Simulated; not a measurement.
# Structural relaxation of random alloy of the zinc-blende GaAs-AlAs line, x = 0.25 (64 atoms)

Aim: bring random alloy of the zinc-blende GaAs-AlAs line, x = 0.25 (64 atoms) to a nearby minimum of the energy and see what moves.

Method: Kohn-Sham DFT, PBE, PAW (set soft_2), plane waves.

## 1. Set-up

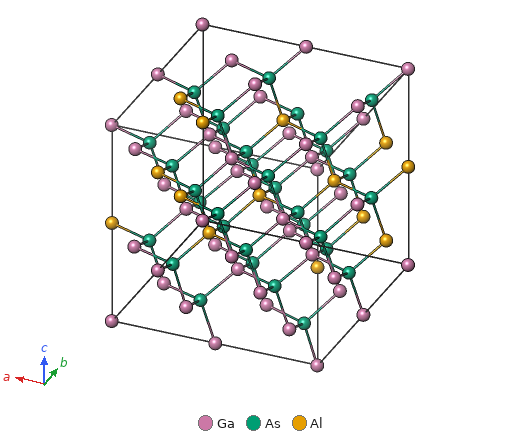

The starting structure, seen from a free direction (gallium pink, arsenic teal, aluminium orange). Bonds to atoms that aren't drawn are left out. Some periodic images of atoms are drawn too.

The cell holds 64 atoms: 24 Ga, 32 As and 8 Al. Its edges and angles: a = 11.490 Å, b = 11.490 Å, c = 11.490 Å, α = 90.0°, β = 90.0°, γ = 90.0°. It derives from GaAs (zinc-blende GaAs-AlAs) and AlAs, repeated 2×2×2. Zinc-blende GaAs-AlAs: 64 atoms, 8 of 32 Ga sites given to Al at random, cell and internal coordinates interpolated linearly between the end members (Vegard's rule); not relaxed, displaced by a Gaussian of 0.02 Å. Lattice constants are starting values near those of PBE.

Before any run, some limits are plain. The host structure and its lattice constant were typed by rule, without a check against the phase diagram. Only the Γ point is sampled in the main run, in a cell whose shortest periodic width is 11 Å.

## 2. Single point at the start

The forces at the start show how far the geometry lies from a minimum of this functional.

input.yaml

```yaml
crystal:
  lattice:
    - [11.49, 0.0, 0.0]
    - [0.0, 11.49, 0.0]
    - [0.0, 0.0, 11.49]
  atoms:
    - { symbol: Ga, position: [0.00283, 0.99894, 0.99908] }
    - { symbol: As, position: [0.12313, 0.12651, 0.12099] }
    - { symbol: Ga, position: [0.00304, 0.24868, 0.25056] }
    - { symbol: As, position: [0.12457, 0.37755, 0.37141] }
    - { symbol: Ga, position: [0.24944, 0.99933, 0.25197] }
    - { symbol: As, position: [0.37309, 0.1247, 0.37347] }
    - { symbol: Ga, position: [0.25007, 0.25101, 0.99808] }
    - { symbol: As, position: [0.37699, 0.37657, 0.12587] }
    - { symbol: Al, position: [0.00157, 0.99881, 0.49979] }
    - { symbol: As, position: [0.12337, 0.12453, 0.62592] }
    - { symbol: Ga, position: [0.9988, 0.24931, 0.7488] }
    - { symbol: As, position: [0.12353, 0.37383, 0.87498] }
    - { symbol: Ga, position: [0.24806, 0.00041, 0.75289] }
    - { symbol: As, position: [0.37629, 0.12467, 0.87345] }
    - { symbol: Ga, position: [0.2487, 0.25295, 0.50009] }
    - { symbol: As, position: [0.37389, 0.37533, 0.62866] }
    - { symbol: Ga, position: [0.00021, 0.50107, 0.00052] }
    - { symbol: As, position: [0.12439, 0.62301, 0.12439] }
    - { symbol: Al, position: [0.99964, 0.75102, 0.25146] }
    - { symbol: As, position: [0.12662, 0.8755, 0.37654] }
    - { symbol: Ga, position: [0.24869, 0.50218, 0.25089] }
    - { symbol: As, position: [0.37448, 0.62585, 0.37487] }
    - { symbol: Ga, position: [0.25197, 0.75265, 0.0038] }
    - { symbol: As, position: [0.37257, 0.87249, 0.12412] }
    - { symbol: Al, position: [0.00028, 0.50153, 0.50055] }
    - { symbol: As, position: [0.12148, 0.62447, 0.62644] }
    - { symbol: Al, position: [0.0004, 0.75133, 0.74961] }
    - { symbol: As, position: [0.12465, 0.87532, 0.87571] }
    - { symbol: Ga, position: [0.25035, 0.50021, 0.74883] }
    - { symbol: As, position: [0.37566, 0.62521, 0.87697] }
    - { symbol: Al, position: [0.25209, 0.75032, 0.49935] }
    - { symbol: As, position: [0.37389, 0.87574, 0.62513] }
    - { symbol: Ga, position: [0.4994, 8.0e-05, 0.99892] }
    - { symbol: As, position: [0.62622, 0.12422, 0.12713] }
    - { symbol: Ga, position: [0.5007, 0.25103, 0.24809] }
    - { symbol: As, position: [0.62529, 0.37629, 0.37334] }
    - { symbol: Ga, position: [0.74954, 6.0e-05, 0.24761] }
    - { symbol: As, position: [0.87555, 0.12647, 0.3735] }
    - { symbol: Ga, position: [0.75061, 0.24772, 0.99993] }
    - { symbol: As, position: [0.87219, 0.37695, 0.12571] }
    - { symbol: Ga, position: [0.49996, 0.99865, 0.50222] }
    - { symbol: As, position: [0.62842, 0.12177, 0.62715] }
    - { symbol: Ga, position: [0.50283, 0.25059, 0.74791] }
    - { symbol: As, position: [0.6265, 0.37469, 0.87395] }
    - { symbol: Ga, position: [0.74786, 0.00096, 0.75138] }
    - { symbol: As, position: [0.87391, 0.12591, 0.87301] }
    - { symbol: Ga, position: [0.7514, 0.25008, 0.49968] }
    - { symbol: As, position: [0.87482, 0.37651, 0.62631] }
    - { symbol: Ga, position: [0.50092, 0.50024, 0.00014] }
    - { symbol: As, position: [0.62608, 0.6254, 0.12619] }
    - { symbol: Ga, position: [0.49946, 0.74576, 0.25181] }
    - { symbol: As, position: [0.62881, 0.87577, 0.37483] }
    - { symbol: Al, position: [0.74976, 0.49979, 0.25003] }
    - { symbol: As, position: [0.87305, 0.6241, 0.37326] }
    - { symbol: Ga, position: [0.75043, 0.74948, 0.00086] }
    - { symbol: As, position: [0.8747, 0.87672, 0.12537] }
    - { symbol: Al, position: [0.50381, 0.4967, 0.49887] }
    - { symbol: As, position: [0.62657, 0.6294, 0.62457] }
    - { symbol: Al, position: [0.50008, 0.74961, 0.75232] }
    - { symbol: As, position: [0.6245, 0.87618, 0.87444] }
    - { symbol: Ga, position: [0.74778, 0.50055, 0.75088] }
    - { symbol: As, position: [0.87725, 0.62481, 0.87393] }
    - { symbol: Ga, position: [0.75098, 0.75042, 0.50049] }
    - { symbol: As, position: [0.87487, 0.87702, 0.62564] }
kpoints:
  mp_grid: { grid: [1, 1, 1] }
hamiltonian:
  xc: pbe
scf:
  occupations: { method: fermi_dirac, width: 0.025 }
output:
  forces: true
```

Run with:

```console
dft run input.yaml --threads 4 --pin off --max-ram 8192MiB --backend cpu --events-out ev --progress --plain --runs-dir out
```

Numbers of over 12 decimals in the logs are rounded to 6 here.

The program printed:

```text
Engine: dft, x86_64-unknown-linux-gnu
Pseudopotentials: kind: paw
Pseudopotential: Ga, paw, valence charge 13, recommended cutoff 420 eV (normal), Ga.paw
Pseudopotential: As, paw, valence charge 15, recommended cutoff 420 eV (normal), As.paw
Pseudopotential: Al, paw, valence charge 3, recommended cutoff 420 eV (normal), Al.paw
[... 5 lines on functional and potentials left out ...]
Crystal: 64 atoms, lattice volume = 1516.911 Å³
Basis set: ecut = 420 eV, 29423 PW (Γ), exchange–correlation on 160×160×160 points (8 copies of the dense FFT grid, shifted against one another)
Bands: 472, of which v1, the nominal top of the filled ones, is band 408 counted from 1 (407 counted from 0)
Symmetry: 1 space group operations
Space group: P1 (ITA 1), of the structure as read, at distance tolerance 1.1e-4 Å
k-points: 1
[... 7 lines on functional and potentials left out ...]
Initial density: superposition of atomic densities (neutral atoms: chi_scale 0, normalization atom), corrected by the library's trained network
Initial wavefunctions: pseudopotential atomic-orbital guess
Functional: x = pbe(κ = 0.804, μ = 0.219515), c = pbe(β = 0.066725)
SCF iter   1: F=—  HF=-250507.564996 eV  |F-HF|=—  |Δ(HF+E_count)|=         —  Δρ=1.68e-3  dr2=2.94e-2  ethr=1.77e-3  ⟨swp⟩=6.0  Hψ=1697  notcnv=0  defer=7
preconditioner: auto → Resta (q_TF=auto, 2.460 Å⁻¹)  ε∞=3.7  [insulator: Δε(μ)=0.474 eV  Ē_g=13.014 eV  σ=0.025 eV  W_gap=1.00  n_scr=388 (ndim 8)  ℏωp=21.2 eV  f_vac=0.075  D(μ)=0.01/eV (n_scr^D=0)  ε∞_Penn≈3.7]
SCF iter   2: F=—  HF=-250507.536377 eV  |F-HF|=—  |Δ(HF+E_count)|=   2.86e-2  Δρ=7.30e-4  dr2=6.93e-3  ethr=3.60e-6  ⟨swp⟩=2.0  Hψ=955  notcnv=0  defer=53
SCF iter   3: F=—  HF=-250507.536997 eV  |F-HF|=—  |Δ(HF+E_count)|=   6.20e-4  Δρ=4.31e-4  dr2=1.66e-3  ethr=8.49e-7  ⟨swp⟩=2.0  Hψ=821  notcnv=0  defer=53
SCF iter   4: F=—  HF=-250507.536234 eV  |F-HF|=—  |Δ(HF+E_count)|=   7.63e-4  Δρ=1.16e-4  dr2=1.85e-4  ethr=2.04e-7  ⟨swp⟩=2.0  Hψ=661  notcnv=0  defer=53
SCF iter   5: F=—  HF=-250507.536242 eV  |F-HF|=—  |Δ(HF+E_count)|=   7.22e-6  Δρ=3.47e-5  dr2=2.38e-5  ethr=2.26e-8  ⟨swp⟩=2.0  Hψ=821  notcnv=0  defer=53
SCF iter   6: F=—  HF=-250507.536867 eV  |F-HF|=—  |Δ(HF+E_count)|=   6.25e-4  Δρ=2.54e-5  dr2=6.47e-6  ethr=2.92e-9  ⟨swp⟩=2.0  Hψ=821  notcnv=0  defer=53
SCF iter   7: F=—  HF=-250507.536870 eV  |F-HF|=—  |Δ(HF+E_count)|=   2.90e-6  Δρ=4.21e-6  dr2=3.67e-7  ethr=7.93e-10  ⟨swp⟩=2.0  Hψ=822  notcnv=0  defer=53
SCF iter   8: F=—  HF=-250507.536871 eV  |F-HF|=—  |Δ(HF+E_count)|=   7.80e-7  Δρ=2.36e-6  dr2=7.78e-8  ethr=1.23e-11  ⟨swp⟩=4.0  Hψ=1698  notcnv=0
SCF iter   9: F=-250507.536871 eV  HF=-250507.536871 eV  |F-HF|=5.82e-11  |Δ(HF+E_count)|=   3.08e-8  Δρ=9.37e-7  dr2=9.74e-9  ethr=9.53e-12  ⟨swp⟩=4.0  Hψ=1536  notcnv=0
SCF 1 converged in 9 iterations: F = -250507.536871 eV  dr2 = 9.74e-9
  greatest PAW one-centre occupation: 0.999 electrons in one spin orbital (limit 2), on the As atom at site 23 (counted from 0), in its partial waves of l = 2
SCF converged after 9 iterations
Free energy (F): -250507.536871 eV
Harris-Foulkes:  -250507.536871 eV  (|F-HF|=5.82e-11)
Internal energy: -250507.536762 eV  (E = F + TS)
E sigma→0 (E₀):  -250507.536816 eV
Entropy (-TS):   -0.000109 eV (-0.002 meV/atom)
Fermi energy:    7.449536 eV
--- Per-component energies (eV) ---
  E_band       = -10079.490903
  E_kinetic    = 6255.580392
  E_local      = -118540.618758  (includes V_loc(G=0)·N_el)
  E_nonlocal   = -11164.581518
  E_hartree    = 60022.241676
  E_xc         = -4492.458458
  E_vxc        = -4137.184460  (∫ρ·V_xc dr)
  E_paw        = -110234.492101  (= ΣΔE_a)
  E_vpaw       = -2537.147664  (= ΣTr[D̂ρ^β])
  E_aug_tail   = -0.002571  (compensation charges beyond the density's cutoff)
  E_ewald      = -72353.205425
  E_smearing   = -0.000109  (= −TS)
  E_closure    = -0.000000  (closes the sum)
  Σ components = -250507.536871   (vs F -250507.536871, Δ=0.00e0)
--- Forces (eV/Å), atoms counted from 1 ---
  atom   1  Ga    -0.47446505     0.18756630    -0.05707844
  atom   2  As     0.38504559    -0.17976139     0.37413284
  atom   3  Ga    -0.37935455     0.20646651    -0.29350548
  atom   4  As    -0.01740317    -0.06079939     0.48029205
  atom   5  Ga    -0.11062316     0.12969074    -0.44478542
  atom   6  As     0.31068967     0.17854801     0.26005283
  atom   7  Ga     0.18160142     0.01937933     0.07329276
  atom   8  As    -0.28283145    -0.03245593    -0.11150455
  atom   9  Al    -0.23855481     0.21285974    -0.00825236
  atom  10  As     0.12589594     0.05452208    -0.16120107
  atom  11  Ga    -0.00281335     0.09589913     0.06172281
  atom  12  As     0.06937731     0.19137544    -0.11382013
  atom  13  Ga     0.12642551     0.05031664    -0.22746292
  atom  14  As    -0.00652768     0.17954463     0.07075730
[...]
atom  63  Ga     0.17830204     0.11609395    -0.08444126
  atom  64  As     0.09419141    -0.08678346    -0.00269791
  max |Σ_I F_I| component: 1.54e-6 eV/Å
```

The job ended after 70 s (4 threads of Intel Xeon at 2.50GHz (Skylake/Cascade Lake), shared host; peak memory 2.2 GiB; 2 min of CPU time).

In the SCF lines HF is the Harris–Foulkes energy and dr2 the Hartree energy of the density residual, in eV; the loop may stop once dr2 is under the threshold and the program's other checks hold. Hψ counts applications of the Hamiltonian.

Read from the output:

- free energy: -250507.5369 eV
- free energy per atom: -3914.1803 eV/atom
- SCF cycles: 9
- r.m.s. force component: 0.219 eV/Å
- longest force: 0.8436 eV/Å
- Fermi energy: 7.45 eV

The r.m.s. force component of 0.22 eV/Å sets the starting point.

Length of the force by element:

```tsv
element	coordination	atoms	mean length of the force (eV/Å)	spread	least	most
Al	all	8	0.283	0.146	0.109	0.601
As	all	32	0.380	0.168	0.128	0.844
Ga	all	24	0.308	0.157	0.0773	0.721
```

## 3. Cell and atoms relaxed

The cell is relaxed with the atoms, since the starting lattice needn't suit this functional.

Changes to input.yaml since step 2:

```diff
@@ -15 +15,5 @@
   forces: true
+relax:
+  f_tol: 0.04
+  max_steps: 150
+  cell: {}
```

The program printed:

```text
[...]
Crystal: 64 atoms, lattice volume = 1516.911 Å³
Basis set: ecut = 420 eV, 29423 PW (Γ), exchange–correlation on 160×160×160 points (8 copies of the dense FFT grid, shifted against one another)
Bands: 490, of which v1, the nominal top of the filled ones, is band 408 counted from 1 (407 counted from 0)
Symmetry: 1 space group operations
[...]
k-points: 1
[...]
SCF iter   1: F=—  HF=-250507.564397 eV  |F-HF|=—  |Δ(HF+E_count)|=         —  Δρ=1.67e-3  dr2=2.92e-2  ethr=1.77e-3  ⟨swp⟩=6.0  Hψ=1782  notcnv=0  defer=1
[...]
SCF iter   9: F=-250507.536871 eV  HF=-250507.536871 eV  |F-HF|=2.27e-9  |Δ(HF+E_count)|=   4.10e-8  Δρ=9.17e-7  dr2=9.15e-9  ethr=1.04e-11  ⟨swp⟩=4.0  Hψ=1540  notcnv=0
SCF 1 converged in 9 iterations: F = -250507.536871 eV  dr2 = 9.15e-9
[...]
relax step   1: F+E_penalty+E_count = -250507.53687064 eV  Δ(F+E_penalty+E_count) = +0.000e0 eV  max|allowed force component| = 5.419e-1 eV/Å  Δτ_max = 0.0000 Å  P = +0.046 GPa  Ω = 1516.911 Å³  (9 SCF iters, dr2 threshold 1.00e-7 eV, accepted)
[...]
relax step   2: F+E_penalty+E_count = -250507.83941662 eV  Δ(F+E_penalty+E_count) = -3.025e-1 eV  max|allowed force component| = 1.519e-1 eV/Å  Δτ_max = 0.0792 Å  P = +0.090 GPa  Ω = 1514.508 Å³  energy of the carried Pulay correction = +5.393e-4 eV  (6 SCF iters, dr2 threshold 6.40e-6 eV, accepted)
[...]
relax step   3: F+E_penalty+E_count = -250507.86378795 eV  Δ(F+E_penalty+E_count) = -2.437e-2 eV  max|allowed force component| = 6.048e-3 eV/Å  Δτ_max = 0.0367 Å  P = +0.011 GPa  Ω = 1516.313 Å³  energy of the carried Pulay correction = +1.341e-4 eV  (6 SCF iters, dr2 threshold 1.44e-6 eV, accepted)
[...]
relax step   4: F+E_penalty+E_count = -250507.86378815 eV  Δ(F+E_penalty+E_count) = -2.008e-7 eV  max|allowed force component| = 6.020e-3 eV/Å  Δτ_max = 0.0000 Å  P = +0.010 GPa  Ω = 1516.313 Å³  stress off target by 1.94e-2 GPa  SCF on the basis re-selected at this cell (its energy is not comparable with the rows above)  (5 SCF iters)
basis re-selected at this cell: Δ(F+E_penalty+E_count) = -2.008e-7 eV, ΔP = -0.000 GPa vs the last step (what re-selecting the basis moved, of the pressure what is left beyond the Pulay correction that the steps carried, after the strain that the cell walked since its last selection, [...]
SCF converged after 5 iterations
Free energy (F): -250507.863788 eV
[...]
Internal energy: -250507.863711 eV  (E = F + TS)
E sigma→0 (E₀):  -250507.863749 eV
Entropy (-TS):   -0.000078 eV (-0.001 meV/atom)
Fermi energy:    7.448807 eV
[...]
--- Forces (eV/Å), atoms counted from 1 ---
  atom   1  Ga     0.00150677     0.00174570    -0.00065747
  atom   2  As    -0.00320927    -0.00073217    -0.00003573
  atom   3  Ga     0.00260563     0.00033006    -0.00068261
  atom   4  As    -0.00253542    -0.00047936     0.00043121
  atom   5  Ga    -0.00120541     0.00254121    -0.00055861
  atom   6  As    -0.00366558    -0.00021123    -0.00023715
  atom   7  Ga    -0.00121804    -0.00189785    -0.00155936
  atom   8  As     0.00144131    -0.00037081     0.00102416
  atom   9  Al    -0.00089160    -0.00225661    -0.00223376
  atom  10  As     0.00064976    -0.00084565     0.00129245
  atom  11  Ga     0.00166975     0.00118945    -0.00206217
  atom  12  As    -0.00010273    -0.00111416     0.00187390
  atom  13  Ga     0.00220917     0.00097577    -0.00197512
  atom  14  As    -0.00077737    -0.00219036    -0.00176643
[...]
atom  63  Ga    -0.00557751     0.00236190    -0.00263320
  atom  64  As     0.00233484     0.00059582     0.00066653
  max |Σ_I F_I| component: 2.78e-6 eV/Å
--- Stress (GPa, compression-positive) ---
        0.011196       0.006979      -0.007372
        0.006979       0.008068       0.008532
       -0.007372       0.008532       0.011830
  P = ⅓ Tr σ = 0.0104 GPa (0.104 kbar)
--- Relaxed structure (3 steps of the walk, 3 accepted, 1 SCFs on fresh bases) ---
  F+E_penalty+E_count = -250507.86378815 eV   max|allowed force component| = 6.020e-3 eV/Å   (the final SCF, on the basis selected at the relaxed cell)
  cell:  # Å, volume = 1516.3129 Å³
    - [11.487979, -0.000603648, 0.000589265]
    - [-0.000603648, 11.488759, -0.00100245]
    - [0.000589265, -0.00100245, 11.488732]
  atoms:
    - { symbol: Ga, position: [0.000129498, 1.000087, 1.000174] }
    - { symbol: As, position: [0.125143, 0.125242, 0.125152] }
    - { symbol: Ga, position: [8.702129755704027e-5, 0.250260, 0.250120] }
    - { symbol: As, position: [0.124684, 0.375617, 0.375571] }
[...]
- { symbol: As, position: [0.875915, 0.875167, 0.625020] }
```

Elapsed: 4.3 min, on 4 threads; peak memory 2.2 GiB; 7.1 min of CPU time.

Step by step:

```tsv
step	energy less that of the first step (eV)	largest force component (eV/Å)	pressure (GPa)	volume (Å³)
1	0.0000	0.5419	0.05	1516.91
2	-0.3025	0.1519	0.09	1514.51
3	-0.3269	0.0060	0.01	1516.31
4*	-0.3269	0.0060	0.01	1516.31
```

Relaxation steps marked * repeat the geometry before them on a plane-wave basis chosen anew for their cell, so energy and pressure can jump there.

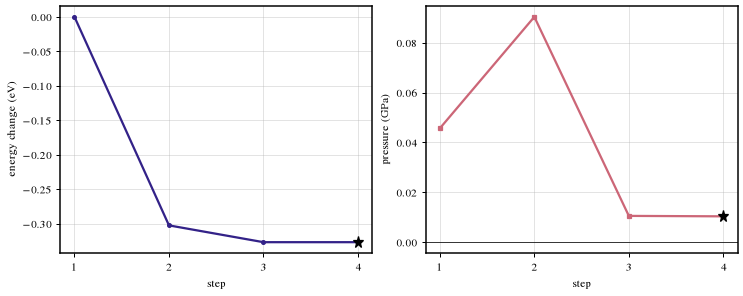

Energy and pressure along the relaxation. Stars mark steps on a basis chosen anew.

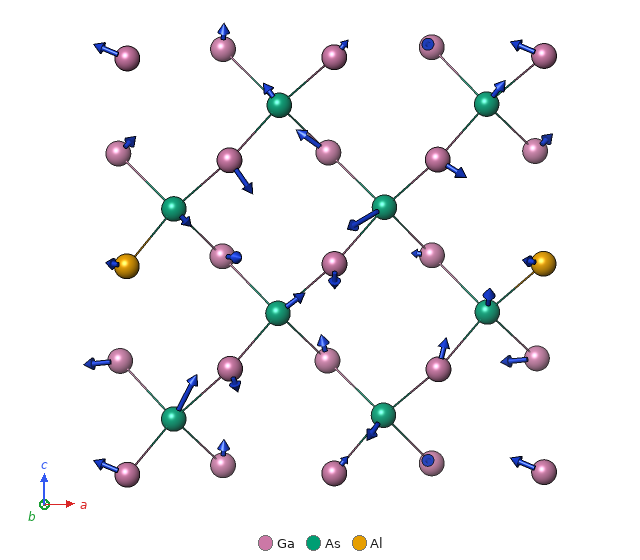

Displacements in the relaxation, exaggerated, measured against the changing cell; the longest in the cell stands for 0.06 Å. Drawn is a slice 5 Å thick, seen along the normal of the ac plane. Bonds to atoms that aren't drawn are left out.

```tsv
cell as run	before	after	change
a (Å)	11.490	11.488	-0.0 %
b (Å)	11.490	11.489	-0.0 %
c (Å)	11.490	11.489	-0.0 %
volume (Å³/atom)	23.70	23.69	-0.0 %
```

The atoms that moved most (Å, as changes of fractional coordinates times the final cell):

```tsv
atom	dx	dy	dz	length
As42	-0.037	0.040	-0.027	0.060
Al57	-0.041	0.041	0.011	0.059
As2	0.023	-0.015	0.048	0.055
As58	-0.026	-0.048	0.004	0.055
Ga23	-0.021	-0.028	-0.042	0.055
As4	0.001	-0.022	0.048	0.053
Ga51	0.008	0.047	-0.019	0.051
As16	0.019	0.005	-0.047	0.050
```

The relaxation changed the energy by -5.11 meV/atom, and atoms moved by 0.032 Å r.m.s., 0.06 Å at most.

## 4. Structure statistics after relaxation

Bonds before and after, by the cutoffs listed below:

```tsv
pair	bonds before	bonds after	mean before (Å)	mean after (Å)	spread before (Å)	spread after (Å)
As-Ga	96	96	2.488	2.489	0.027	0.001
As-Al	32	32	2.488	2.481	0.026	0.001
```

Density 4.69 g/cm³, 23.69 Å³ an atom.

g(r), total and by pair (bins of 0.2 Å):

```tsv
r (Å)	total	As-As	As-Ga	As-Al	Ga-Ga	Ga-Al	Al-Al
2.40	6.15	0.00	12.30	12.30	0.00	0.00	0.00
2.60	0.00	0.00	0.00	0.00	0.00	0.00	0.00
2.80	0.00	0.00	0.00	0.00	0.00	0.00	0.00
3.00	0.00	0.00	0.00	0.00	0.00	0.00	0.00
3.20	0.00	0.00	0.00	0.00	0.00	0.00	0.00
3.40	0.00	0.00	0.00	0.00	0.00	0.00	0.00
3.60	0.00	0.00	0.00	0.00	0.00	0.00	0.00
3.80	0.00	0.00	0.00	0.00	0.00	0.00	0.00
4.00	6.80	13.65	0.00	0.00	13.90	12.85	15.90
4.20	0.00	0.00	0.00	0.00	0.00	0.00	0.00
4.40	0.00	0.00	0.00	0.00	0.00	0.00	0.00
4.60	0.00	0.00	0.00	0.00	0.00	0.00	0.00
4.80	4.96	0.00	9.90	9.90	0.00	0.00	0.00
5.00	0.00	0.00	0.00	0.00	0.00	0.00	0.00
5.20	0.00	0.00	0.00	0.00	0.00	0.00	0.00
5.40	0.00	0.00	0.00	0.00	0.00	0.00	0.00
5.60	0.00	0.00	0.00	0.00	0.00	0.00	0.00
5.80	1.72	3.44	0.00	0.00	3.58	3.07	4.58
6.00	0.00	0.00	0.00	0.00	0.00	0.00	0.00
6.20	2.88	0.00	5.75	5.75	0.00	0.00	0.00
6.40	0.00	0.00	0.00	0.00	0.00	0.00	0.00
6.60	0.00	0.00	0.00	0.00	0.00	0.00	0.00
6.80	0.00	0.00	0.00	0.00	0.00	0.00	0.00
7.00	4.58	9.15	0.00	0.00	8.85	10.20	6.10
7.20	0.00	0.00	0.00	0.00	0.00	0.00	0.00
7.40	2.70	0.00	5.40	5.40	0.00	0.00	0.00
7.60	0.00	0.00	0.00	0.00	0.00	0.00	0.00
7.80	0.00	0.00	0.00	0.00	0.00	0.00	0.00
```

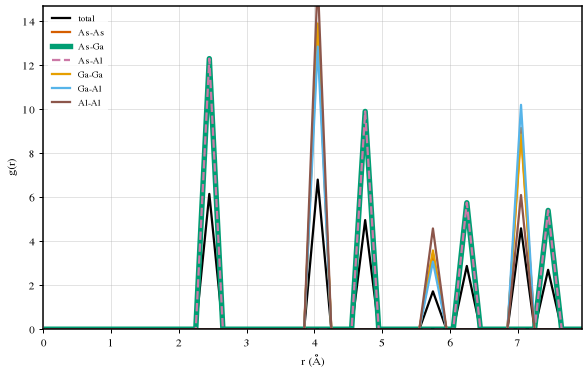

Pair distribution functions, lightly smoothed, with peaks cut at 14.

Bonds by pair of elements; cutoffs follow the first minimum of g(r), held within bounds set by covalent radii, and pairs that aren't listed don't count as bonded:

```tsv
pair A-B	cutoff (Å)	bonds	mean length (Å)	spread (Å)	shortest (Å)	B about A	A about B
As-Ga	2.88	96	2.49	0.001	2.49	3	4
As-Al	2.88	32	2.48	0.001	2.48	1	4
```

How many atoms have how many bonded neighbours:

```tsv
element	mean	4
Al	4	8
As	4	32
Ga	4	24
```

Bond angles (no mean is given where the spread exceeds 20°):

```tsv
angle	count	mean (°)	spread (°)
As-Ga-As	144	110	0.2
Ga-As-Ga	110	109	0.1
Al-As-Ga	68	110	0.1
As-Al-As	48	110	0.2
Al-As-Al	14	110	0.1
```

Rings of the network by King's shortest-path rule, up to 12 atoms, one path for each pair of neighbours; H, halogens, alkali and alkaline-earth atoms are left out, and the last column divides by all other atoms, bonded or not:

```tsv
ring size (atoms)	rings	per network atom
6	126	1.97
```

By these cutoffs all Al atoms have 4, all As atoms have 4 and all Ga atoms have 4 bonded neighbours. The As-Ga-As angle averages 110° with a spread of 0.2°. All rings counted have 6 atoms.

(Continued in part 2 of 3.)

[Logs are printed without paths, hosts, clocks, repeated set-up lines and the standing remarks that a program may print on its own settings, such as how far it seeks lower states.]

[Hosts, paths, dates, database ids (printed as entryN), source tags and the programs' standing remarks are cut or masked in the printed files.]
